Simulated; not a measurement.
# Honeycomb AlP monolayer from above and from the side

Honeycomb AlP monolayer; a = 3.927 Å in the plane. Cell and atoms were relaxed with PBE with D3(BJ) dispersion.

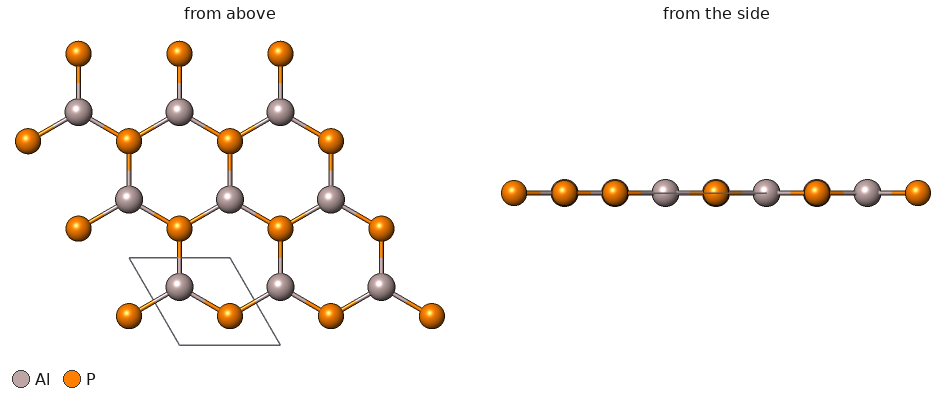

All atoms lie in one plane. Around each Al lie three P, in a flat triangle, 2.27 Å away.

Measured cost: 32 s on 2 threads of Arm Neoverse V1, shared host (cell relaxation, PBE-D3(BJ), AlP, 2 atoms, k-mesh 12×12×1, cutoff 420 eV).
